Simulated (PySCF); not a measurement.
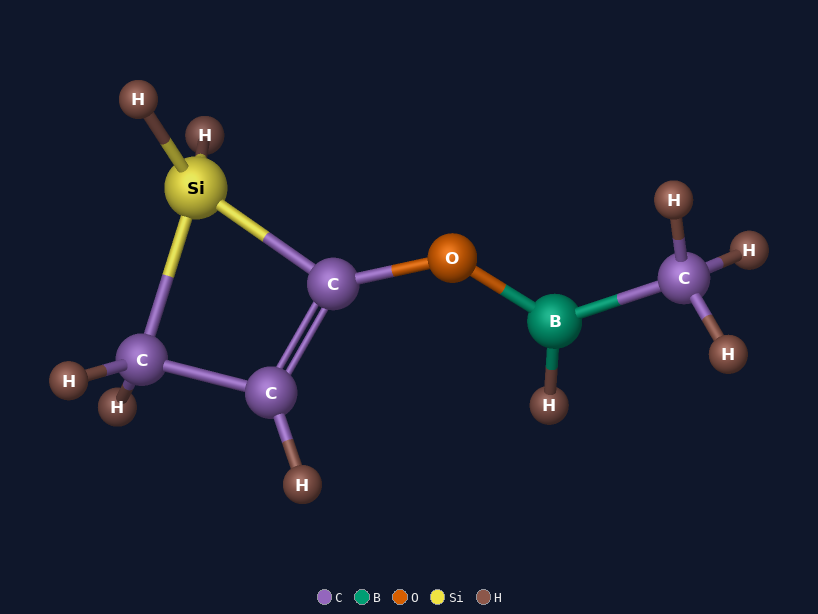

Ball-and-stick drawing of a structure.

The computed structure is the end point of a GFN2-xTB optimisation. No frequency run is at hand to confirm it as a minimum.

Identify the structure.

Formula C₄H₉BOSi. Its SMILES string is `CBOC1=CC[SiH2]1`. Independent rings (smallest set): 1 of 4 members. Among its groups: alkene, Si–H bond, B–H bond. This geometry has C1 symmetry. Coordination, clear cases only: 1 C tetrahedral; 1 B trigonal planar; 1 O bent; 1 C trigonal planar.

More results for the same structure follow; atom numbers are the same in all pictures, views and colours differ.

**Electronic properties**

No frequency run is at hand to confirm it as a minimum. Properties computed with B3LYP/pcJ-1, gas phase (PySCF 2.14.0).

What is the dipole moment?

1.12 D.

**Spin–spin coupling**

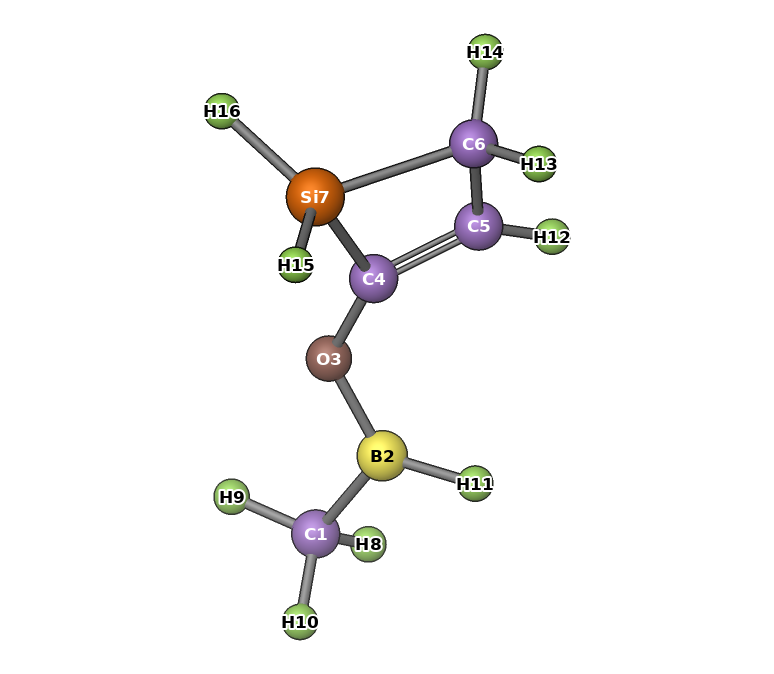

No frequency run is at hand to confirm it as a minimum. Method: B3LYP/pcJ-1 indirect spin-spin coupling, non-relativistic, gas phase (PySCF 2.14.0). Isotopes: 11B, 13C, 1H, 17O, 29Si.

Give the spin–spin coupling constants of these pairs, with the number of bonds between them: C1/B2, B2/H11, Si7/H15, B2/H10, B2/C4, B2/H8, B2/H9, Si7/H13, Si7/H14.

```
    pair  bonds apart  J (Hz)
  C1, B2            1    59.3
 B2, H11            1   142.1
Si7, H15            1  −225.5
 B2, H10            2    −4.2
  B2, C4            2    −2.5
  B2, H8            2    −4.1
  B2, H9            2    −7.4
Si7, H13            2     5.2
Si7, H14            2     4.9
```

**Quadrupole coupling**

No frequency run is at hand to confirm it as a minimum. Electric field gradients from the ground-state density, B3LYP/pcJ-1 (PySCF 2.14.0), non-relativistic apart from any core potentials.

Give the largest field-gradient component, the quadrupole coupling constant and the asymmetry for 11B at B2 (Q = 40.59 mb), 17O at O3 (Q = −25.6 mb).

| atom | V_zz (a.u.) | e²qQ/h (MHz) | η |
| --- | --- | --- | --- |
| B2 | 0.434 | 4.14 | 0.43 |
| O3 | 1.357 | −8.16 | 0.38 |

The geometry is semi-empirical. Around B, Si such bond lengths and angles can be off by a tenth of an ångström or more and by several degrees, and values that hang on the shape move with them.

The B3LYP/pcJ-1 indirect spin-spin coupling run behind this (16 atoms in its input) took 2.5 min of wall time on one thread of Arm Neoverse N1, with a peak memory of 1.1 GiB. The host was shared, so the time is rough.
